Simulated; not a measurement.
**Run report: WO, single-point calculation**

WO (Pm-3m, 4 atoms in the cell), computed with DFT r2SCAN+U, scalar-relativistic, plane waves, PAW, Ueff = 6.2 eV on W d.

The structure was built on a prototype by a generator; it need not be a known phase. The run did not end well. It belongs to a series of runs on one base structure; here: volume dafm2: 1.0 V/V0. Figures and captions count atoms from 1; the log counts them from 0 in places.

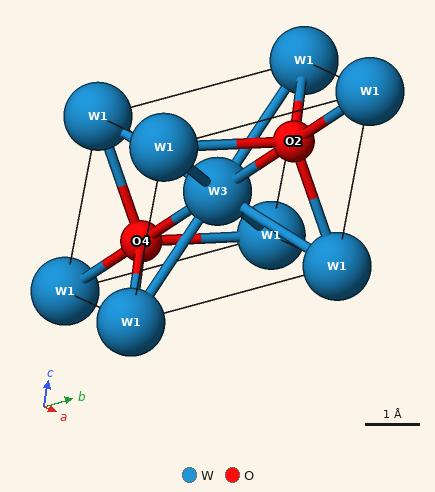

**Figure 1.** The structure (ball-and-stick view of the reduced cell, seen slightly off an axis; atoms are numbered from 1 in the order of the input). An atom can appear more than once, as a periodic image.

### Input file
```yaml
crystal:
  lattice:
    - [2.9145613536, 0.0, 2.9145613536]
    - [0.0, 2.9145613536, 2.9145613536]
    - [0.0, 0.0, 5.8291227072]
  atoms:
    - { symbol: W, position: [0.0, 0.0, 0.0], spin: 1.0 }
    - { symbol: O, position: [0.5, 0.5, 0.75] }
    - { symbol: W, position: [0.0, 0.0, 0.5], spin: -1.0 }
    - { symbol: O, position: [0.5, 0.5, 0.25] }
basis:
  ecutwfc: 500
kpoints:
  mp_grid: { grid: [14, 14, 7] }
hamiltonian:
  xc: r2scan
  hubbard: { sites: [{ species: W, l: d, u_eff: 6.2 }] }
scf:
  occupations: { method: gaussian, width: 0.1 }
output:
  forces: true
  stress: true
  eigenvalues: true
  populations: true
magnetization:
  spin_polarized: true
```

Run on 1 thread of Oxide Virtual Turin-like (Zen 5), 32 GiB of memory available, shared host.

Run as:
```bash
dft run input.yaml --threads 1 --pin off --max-ram 2560MiB --backend cpu --events-out ev --progress --plain --runs-dir out
```

### Log
```
W: projections on atomic orbitals take those of the free atom [Kr 4d10 4f14] 5s2 5p6 5d4 6s2, of charge +0.00 (hamiltonian.pseudopotentials.projection_atoms); the dataset's partial waves leave at most 6.5e-5 of an orbital's norm unspanned inside its sphere
O: projections on atomic orbitals take those of the free atom [He] 2s2 2p4, of charge +0.00 (hamiltonian.pseudopotentials.projection_atoms); the dataset's partial waves leave at most 1.9e-8 of an orbital's norm unspanned inside its sphere
Engine: dft, x86_64-unknown-linux-gnu
Pseudopotentials: kind: paw
Pseudopotential: W, paw, valence charge 14, recommended cutoff 500 eV (meta_gga), W.paw
Pseudopotential: O, paw, valence charge 6, recommended cutoff 500 eV (meta_gga), O.paw
Functional definition: r2SCAN
  parameter k0 = 0.174
  parameter k1 = 0.065
  parameter a1 = 4.9479
  exchange = r2scan_x(k0 = k0, k1 = k1, a1 = a1)
  correlation = r2scan_c
Crystal: 4 atoms, lattice volume = 49.516 Å³
Basis set: ecut = 500 eV, 1243 PW (Γ), exchange–correlation on 128×128×180 points (64 copies of the dense FFT grid, shifted against one another)
Bands: 26, of which v1, the nominal top of the filled ones, is band 20 counted from 1 (19 counted from 0)
Symmetry: 48 space group operations
Space group: Fm-3m (ITA 225), of the structure as read, at distance tolerance 3.7e-5 Å
Magnetic group: BNS 225.121 (UNI 1623), of the structure as read, at distance tolerance 3.7e-5 Å
k-points: 60 of 1372
Non-local potential: W, projectors of the file, l = 0: 3, l = 1: 2, l = 2: 2, l = 3: 1
Non-local potential: O, projectors of the file, l = 0: 2, l = 1: 2, l = 2: 1
PAW form: soft (Blöchl's): semilocal exchange-correlation on the pseudo side does not see the compensation charge
PAW frozen core: W, regenerated for the run's functional (the file was generated under x = pbe(κ = 0.804, μ = 0.2195149727645171), c = pbe(β = 0.06672455060314922))
PAW frozen core: O, regenerated for the run's functional (the file was generated under x = pbe(κ = 0.804, μ = 0.2195149727645171), c = pbe(β = 0.06672455060314922))
PAW one-centre angular grid: W, 590 points (default); XC on 160 Gauss nodes
PAW one-centre angular grid: O, 302 points (default); XC on 160 Gauss nodes
Initial density: superposition of atomic densities (chi_scale 0.1, normalization cell, long waves kept (reshape's long-wave potential 0.00 eV rms))
Starting moments: Σ|m| = 2 μB on 2 of 4 sites
Starting magnetic order: antiferromagnet; a translation exchanges its spin sublattices: spin-degenerate at every k-point
Initial wavefunctions: pseudopotential atomic-orbital guess
Functional: x = r2scan, c = r2scan; τ floored in thin density (d = 2e-4 eV/Å³)
the translation (0, 0, 0.5) carries every atom to within crystal.symmetry.tolerance of an atom of its element with the starting moment reversed, but both spin channels are solved: the dense FFT box has an odd point count along it
iter 1 solved again at ethr=1.69e-3 eV; its pass at ethr=3.10e-3 eV (dr2=6.76e-1 eV) is discarded
SCF iter   1: F=—  HF=-21908.856946 eV  |F-HF|=—  |Δ(HF+E_count)|=         —  Δρ=3.52e-2 (↑3.52e-2 ↓3.52e-2)  dr2=6.76e-1  dr2_τ=6.60e-2  dr2_m=2.75e-1  M=-0.000 μB ∫|m|=3.033 μB  β_m=1.00  ethr=1.69e-3  ⟨swp⟩=1.0  Hψ=16951  notcnv=0
preconditioner: auto → Kerker (q_TF=auto, 2.633 Å⁻¹)  [metal: Δε(μ)=0.030 eV  Ē_g=8.959 eV  σ=0.100 eV  W_gap=0.17  n_scr=14 (ndim 8)  ℏωp=25.9 eV  f_vac=0.000  D(μ)=4.39/eV (n_scr^D=58)]
spin=Collinear: Kerker preconditioning applied to the charge; magnetization (m = ρ↑ − ρ↓) channel mixes plain (no charge-response kernel on spin).
SCF iter   2: F=—  HF=-21910.361147 eV  |F-HF|=—  |Δ(HF+E_count)|=    1.50e0  Δρ=2.32e-2 (↑2.32e-2 ↓2.32e-2)  dr2=1.71e-1  dr2_τ=2.13e-2  dr2_m=1.57e-1  M=0.000 μB ∫|m|=4.131 μB  β_m=1.00  ethr=1.69e-3  ⟨swp⟩=2.4  Hψ=6368  notcnv=0  defer=10  κ⁻¹=1.0e0(r=1)
SCF iter   3: F=—  HF=-21911.362771 eV  |F-HF|=—  |Δ(HF+E_count)|=    1.00e0  Δρ=1.99e-2 (↑1.99e-2 ↓1.99e-2)  dr2=1.17e-1  dr2_τ=1.93e-2  dr2_m=1.41e-1  M=0.000 μB ∫|m|=5.134 μB  β_m=1.00  ethr=4.28e-4  ⟨swp⟩=2.6  Hψ=6371  notcnv=0  defer=100  κ⁻¹=5.2e-2(r=2)
SCF iter   4: F=—  HF=-21912.289672 eV  |F-HF|=—  |Δ(HF+E_count)|=   9.27e-1  Δρ=1.45e-2 (↑1.45e-2 ↓1.45e-2)  dr2=1.18e-1  dr2_τ=8.64e-3  dr2_m=6.26e-2  M=0.000 μB ∫|m|=5.800 μB  β_m=1.00  ethr=2.91e-4  ⟨swp⟩=3.1  Hψ=6358  notcnv=0  defer=110  κ⁻¹=9.2e-4(r=3)
SCF iter   5: F=—  HF=-21912.992240 eV  |F-HF|=—  |Δ(HF+E_count)|=   7.03e-1  Δρ=1.18e-2 (↑1.18e-2 ↓1.18e-2)  dr2=1.56e-1  dr2_τ=4.20e-3  dr2_m=2.35e-2  M=0.000 μB ∫|m|=6.182 μB  β_m=1.00  ethr=2.91e-4  ⟨swp⟩=2.7  Hψ=5922  notcnv=0  defer=136  κ⁻¹=8.0e-4(r=4)
SCF iter   6: F=—  HF=-21913.456011 eV  |F-HF|=—  |Δ(HF+E_count)|=   4.64e-1  Δρ=6.96e-3 (↑6.95e-3 ↓6.96e-3)  dr2=6.65e-2  dr2_τ=1.33e-3  dr2_m=8.06e-3  M=-0.000 μB ∫|m|=6.407 μB  β_m=1.00  ethr=2.91e-4  ⟨swp⟩=2.1  Hψ=5740  notcnv=0  defer=146  κ⁻¹=2.0e-5(r=5)
SCF iter   7: F=—  HF=-21913.780563 eV  |F-HF|=—  |Δ(HF+E_count)|=   3.25e-1  Δρ=9.90e-3 (↑9.90e-3 ↓9.90e-3)  dr2=1.65e-1  dr2_τ=1.66e-3  dr2_m=7.92e-3  M=-0.000 μB ∫|m|=6.569 μB  β_m=1.00  ethr=1.66e-4  ⟨swp⟩=2.7  Hψ=6421  notcnv=0  defer=152  κ⁻¹=1.3e-6(r=6)
SCF iter   8: F=—  HF=-21913.989652 eV  |F-HF|=—  |Δ(HF+E_count)|=   2.09e-1  Δρ=1.28e-2 (↑1.28e-2 ↓1.28e-2)  dr2=3.23e-1  dr2_τ=2.48e-3  dr2_m=8.14e-3  M=-0.000 μB ∫|m|=6.697 μB  β_m=1.00  ethr=1.66e-4  ⟨swp⟩=2.3  Hψ=4838  notcnv=0  defer=154  κ⁻¹=7.9e-7(r=7)
SCF iter   9: F=—  HF=-21914.085942 eV  |F-HF|=—  |Δ(HF+E_count)|=   9.63e-2  Δρ=1.14e-2 (↑1.14e-2 ↓1.14e-2)  dr2=2.71e-1  dr2_τ=1.46e-3  dr2_m=4.51e-3  M=-0.000 μB ∫|m|=6.767 μB  β_m=1.00  ethr=1.66e-4  ⟨swp⟩=1.4  Hψ=3928  notcnv=0  defer=154  κ⁻¹=1.6e-7(r=8)
SCF iter  10: F=—  HF=-21914.197624 eV  |F-HF|=—  |Δ(HF+E_count)|=   1.12e-1  Δρ=1.54e-2 (↑1.54e-2 ↓1.54e-2)  dr2=4.89e-1  dr2_τ=2.92e-3  dr2_m=8.05e-3  M=-0.000 μB ∫|m|=6.840 μB  β_m=1.00  ethr=1.66e-4  ⟨swp⟩=3.0  Hψ=5856  notcnv=0  defer=154  κ⁻¹=4.0e-7(r=8)
SCF iter  11: F=—  HF=-21914.154633 eV  |F-HF|=—  |Δ(HF+E_count)|=   4.30e-2  Δρ=6.73e-3 (↑6.72e-3 ↓6.73e-3)  dr2=1.00e-1  dr2_τ=1.76e-3  dr2_m=6.77e-4  M=-0.001 μB ∫|m|=6.836 μB  β_m=1.00  ethr=1.66e-4  ⟨swp⟩=2.1  Hψ=6146  notcnv=0  defer=156  κ⁻¹=7.1e-7(r=8)
SCF iter  12: F=—  HF=-21914.185289 eV  |F-HF|=—  |Δ(HF+E_count)|=   3.07e-2  Δρ=7.79e-3 (↑7.78e-3 ↓7.79e-3)  dr2=1.26e-1  dr2_τ=6.72e-4  dr2_m=1.82e-3  M=-0.001 μB ∫|m|=6.870 μB  β_m=1.00  ethr=1.66e-4  ⟨swp⟩=1.1  Hψ=3660  notcnv=0  defer=152  κ⁻¹=7.5e-7(r=8)
SCF iter  13: F=—  HF=-21914.183832 eV  |F-HF|=—  |Δ(HF+E_count)|=   1.46e-3  Δρ=5.02e-3 (↑5.02e-3 ↓5.02e-3)  dr2=5.50e-2  dr2_τ=4.21e-4  dr2_m=4.75e-4  M=-0.001 μB ∫|m|=6.877 μB  β_m=1.00  ethr=1.66e-4  ⟨swp⟩=2.8  Hψ=5190  notcnv=0  defer=154  κ⁻¹=8.5e-7(r=8)
SCF iter  14: F=—  HF=-21914.183833 eV  |F-HF|=—  |Δ(HF+E_count)|=   8.92e-7  Δρ=8.12e-4 (↑8.12e-4 ↓8.10e-4)  dr2=1.16e-3  dr2_τ=3.60e-4  dr2_m=8.23e-5  M=-0.000 μB ∫|m|=6.870 μB  β_m=0.36  ethr=1.37e-4  ⟨swp⟩=2.0  Hψ=5686  notcnv=0  defer=154
Mixer restart at iter 14: flushing history
spin-set hold released at iteration 14 (site moments contracting): the magnetisation degrees of freedom join the quasi-Newton model from the next iteration; the mixer history was flushed
SCF iter  15: F=—  HF=-21914.187754 eV  |F-HF|=—  |Δ(HF+E_count)|=   3.92e-3  Δρ=6.35e-4 (↑6.35e-4 ↓6.33e-4)  dr2=6.69e-4  dr2_τ=5.95e-6  dr2_m=3.97e-5  M=-0.000 μB ∫|m|=6.878 μB  β_m=0.32  ethr=2.89e-6  ⟨swp⟩=1.9  Hψ=3970  notcnv=0  defer=156  κ⁻¹=1.0e0(r=1)
SCF iter  16: F=—  HF=-21914.191921 eV  |F-HF|=—  |Δ(HF+E_count)|=   4.17e-3  Δρ=4.44e-4 (↑4.44e-4 ↓4.39e-4)  dr2=2.17e-4  dr2_τ=4.45e-6  dr2_m=3.21e-5  M=-0.000 μB ∫|m|=6.894 μB  β_m=0.30  ethr=1.67e-6  ⟨swp⟩=2.3  Hψ=5175  notcnv=0  defer=156  κ⁻¹=1.3e-1(r=2)
SCF iter  17: F=—  HF=-21914.192716 eV  |F-HF|=—  |Δ(HF+E_count)|=   7.95e-4  Δρ=3.26e-4 (↑3.26e-4 ↓3.21e-4)  dr2=5.46e-5  dr2_τ=8.67e-7  dr2_m=3.04e-5  M=-0.000 μB ∫|m|=6.905 μB  β_m=0.30  ethr=5.42e-7  ⟨swp⟩=2.5  Hψ=5316  notcnv=0  defer=156  κ⁻¹=5.1e-3(r=3)
SCF iter  18: F=—  HF=-21914.192785 eV  |F-HF|=—  |Δ(HF+E_count)|=   6.89e-5  Δρ=1.44e-4 (↑1.44e-4 ↓1.41e-4)  dr2=1.49e-5  dr2_τ=2.73e-7  dr2_m=4.55e-6  M=0.000 μB ∫|m|=6.907 μB  β_m=0.30  ethr=1.36e-7  ⟨swp⟩=2.3  Hψ=4953  notcnv=0  defer=154  κ⁻¹=1.5e-3(r=4)
SCF iter  19: F=—  HF=-21914.192803 eV  |F-HF|=—  |Δ(HF+E_count)|=   1.85e-5  Δρ=4.67e-5 (↑4.58e-5 ↓4.67e-5)  dr2=2.56e-6  dr2_τ=5.58e-8  dr2_m=9.65e-8  M=0.000 μB ∫|m|=6.908 μB  β_m=0.33  ethr=3.73e-8  ⟨swp⟩=2.0  Hψ=5125  notcnv=0  defer=154  κ⁻¹=5.4e-4(r=5)
SCF iter  20: F=—  HF=-21914.192805 eV  |F-HF|=—  |Δ(HF+E_count)|=   1.81e-6  Δρ=2.81e-5 (↑2.78e-5 ↓2.81e-5)  dr2=2.87e-7  dr2_τ=9.38e-9  dr2_m=2.36e-7  M=0.000 μB ∫|m|=6.908 μB  β_m=0.64  ethr=6.39e-9  ⟨swp⟩=2.0  Hψ=5076  notcnv=0  defer=154  κ⁻¹=1.7e-5(r=6)
SCF iter  21: F=-21914.192806 eV  HF=-21914.192806 eV  |F-HF|=2.08e-8  |Δ(HF+E_count)|=   7.64e-7  Δρ=5.64e-6 (↑5.64e-6 ↓5.32e-6)  dr2=2.25e-8  dr2_τ=1.14e-9  dr2_m=1.39e-9  M=0.000 μB ∫|m|=6.908 μB  ethr=2.50e-10  ⟨swp⟩=8.9  Hψ=14436  notcnv=0
SCF 1 converged in 21 iterations: F = -21914.192806 eV  dr2 = 2.25e-8
  greatest PAW one-centre occupation: 1.000 electrons in one spin orbital (limit 2), on the W atom at site 2 (counted from 0), in its partial waves of l = 0
```

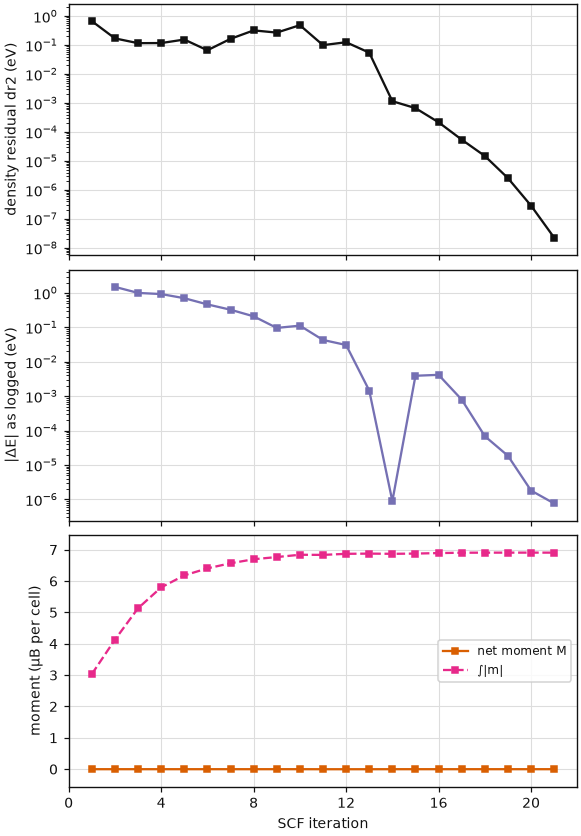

**Figure 2.** Convergence of the self-consistent field: density residual dr2, size of the energy change and magnetic moment against the SCF iteration. The residual comes down, with one marked jump up, by a factor of about 2.5, at step 7. The field converged; the run failed or was cut off later. The net moment stays at 0.0 μB per cell.

```
this state was not tested for a lower state beside it, because the mixer in use, unlike msr1, does not test its closes by its own steps (another_mixer; see scf.mixing.algorithm and scf.lower_state_search)
SCF converged after 21 iterations
Magnetization: 0.0000 μB (20.0000 up, 20.0000 down)
Absolute magnetization: 6.9113 μB (∫|ρ↑−ρ↓|, with the PAW one-centre terms)
Spin contamination: 3.5909 ħ² per cell (⟨S²⟩ above its minimum at these occupations)
Per-site moments (μB) at R_I (Å): [(2.592857209103444, 1.0411847214062084), (4.407112438519987e-6, 1.0411847214062084), (-2.592849691326038, 1.0411847214062084), (4.407112438471176e-6, 1.0411847214062084)]
Free energy (F): -21914.192806 eV
Harris-Foulkes:  -21914.192806 eV  (|F-HF|=2.08e-8)
Internal energy: -21914.176914 eV  (E = F + TS)
E sigma→0 (E₀):  -21914.184860 eV
Entropy (-TS):   -0.015892 eV (-3.973 meV/atom)
Fermi energy:    17.035245 eV
--- Per-component energies (eV) ---
  E_band       = -262.751999
  E_kinetic    = 1262.170024
  E_local      = -1854.587416  (includes V_loc(G=0)·N_el)
  E_nonlocal   = 108.497577
  E_hartree    = 635.195975
  E_xc         = -643.584284
  E_vxc        = -731.822845  (∫ρ·V_xc dr)
  E_hubbard    = 6.737449  (on-site DFT+U / exact-exchange correction)
  E_vhub       = -15.136810  (the Hubbard potential's part of the band-sum identity)
  E_paw        = -17509.589960  (= ΣΔE_a)
  E_vpaw       = -344.300877  (= ΣTr[D̂ρ^β])
  E_aug_tail   = 0.001993  (compensation charges beyond the density's cutoff)
  E_vtau       = 42.031565  (kinetic-family band-sum trace: ∫τ·v_τ [+ j·A + Jᵃ·Aᵃ] dr)
  E_ewald      = -3917.778494
  E_core_change = -1.239779  (= ΣΔE_core)
  E_smearing   = -0.015892  (= −TS)
  E_closure    = 0.000000  (closes the sum)
  Σ components = -21914.192806   (vs F -21914.192806, Δ=0.00e0)
--- Forces (eV/Å), atoms counted from 1 ---
  atom   1  W     -0.00000000    -0.00000000     0.00000000
  atom   2  O      0.00000000    -0.00000000    -0.00000000
  atom   3  W     -0.00000000     0.00000000    -0.00000000
  atom   4  O     -0.00000000     0.00000000     0.00000000
  max |Σ_I F_I| component: 1.41e-22 eV/Å
--- Stress (GPa, compression-positive) ---
        9.991604       0.000000       0.000000
        0.000000       9.991604      -0.000000
        0.000000       0.000000       9.991604
  P = ⅓ Tr σ = 9.9916 GPa (99.916 kbar)
--- Band table (eV; the first three rows and the last of 120) ---
  k-point 0 ↑: bands = ["-59.2629", "-57.5292", "-23.3600", "-23.3600", "-23.3600", "-20.8014", "-20.8014", "-20.8014", "-4.1228", "-2.6133", "9.2202", "9.2202", "9.2202", "11.8644", "11.8644", "13.1243", "13.1243", "13.1243", "15.2594", "18.0685", "18.0685", "18.0685", "23.8557", "23.8557", "23.8557", "23.9902"]
  k-point 1 ↑: bands = ["-59.2627", "-57.5293", "-23.3619", "-23.3549", "-23.3549", "-20.8116", "-20.8101", "-20.8101", "-4.0047", "-2.6989", "9.3803", "9.3803", "9.6257", "11.6793", "11.6793", "12.2187", "13.3240", "13.3240", "16.2684", "17.7326", "17.9225", "17.9225", "22.5731", "22.5731", "23.2261", "23.7548"]
  k-point 2 ↑: bands = ["-59.2626", "-57.5287", "-23.3650", "-23.3433", "-23.3433", "-20.8347", "-20.8295", "-20.8295", "-3.7221", "-2.8891", "9.7474", "9.7474", "10.5390", "11.2349", "11.5190", "11.5190", "13.4506", "13.4506", "16.2187", "17.6597", "17.6597", "18.2569", "21.4658", "21.4658", "22.3973", "23.4838"]
  k-point 59 ↓: bands = ["-59.2320", "-57.5630", "-23.3958", "-23.3888", "-23.3469", "-20.8425", "-20.8049", "-20.8035", "-3.2027", "-3.1876", "8.7679", "9.5495", "11.3301", "11.5483", "12.0775", "12.7399", "13.2765", "13.6231", "15.5285", "15.8819", "16.8785", "19.6770", "21.9782", "22.2838", "22.4199", "23.0842"]
Occupation matrices written to [file]
--- Löwdin populations: 4 sites ---
  site symbol       q [e]    m [muB]
     0      W     13.1134     3.7382
     1      O      6.7968     0.0000
     2      W     13.1134    -3.7382
     3      O      6.7968     0.0000
  spilling = 0.004486 (of n_electrons = 40.000000)
Error: SIGTERM received: cancelled ahead of the end of the searches for a lower state and the checks behind the self-consistent cycle: the result that stood is reported, with what was made of it, and may lie above the state on which the run would have ended. A resume of [file] goes on from the state saved last, or from a result that was left at `state.next`, and makes the searches and checks that nothing else bars: give the resume the same folder of runs
Name the folder of runs with --runs-dir
```

### File populations.tsv
```
# site	symbol	l	j	q_up	q_dn
# orbitals = lowdin
# n_electrons = 40.000000
# spilling = 0.004486
# projection_atom_W: [Kr 4d10 4f14] 5s2 5p6 5d4 6s2
# projection_atom_O: [He] 2s2 2p4
0	W	0_5S	-	0.989637	0.991639
0	W	0_6S	-	0.293085	0.235841
0	W	1_5P	-	2.989176	2.996213
0	W	2_5D	-	4.153931	0.463900
1	O	0_2S	-	0.954002	0.954002
1	O	1_2P	-	2.444425	2.444421
2	W	0_5S	-	0.991639	0.989637
2	W	0_6S	-	0.235843	0.293087
2	W	1_5P	-	2.996213	2.989177
2	W	2_5D	-	0.463907	4.153920
3	O	0_2S	-	0.954002	0.954002
3	O	1_2P	-	2.444425	2.444421
```

### What the run reported

- outcome: stopped at the time limit
- space group (tolerance 0.01 Å): Pm-3m (221)
- electrons treated: 40
- free energy: −21914.1928 eV
- Fermi energy: 17.035 eV
- net moment of the cell: 0.00 μB
- integrated absolute moment: 6.91 μB
- pressure: 9.99 GPa
- largest force (length of the vector): under 0.001 eV/Å
- wall time: 38 s
- peak memory: 0.78 GiB

### What went wrong

The run was cut off by its time limit, so the output is incomplete. The electronic state found may not be the lowest one. Warnings of the run: the search outside the symmetry group is no proof of a minimum; the state was not tested for a lower one.
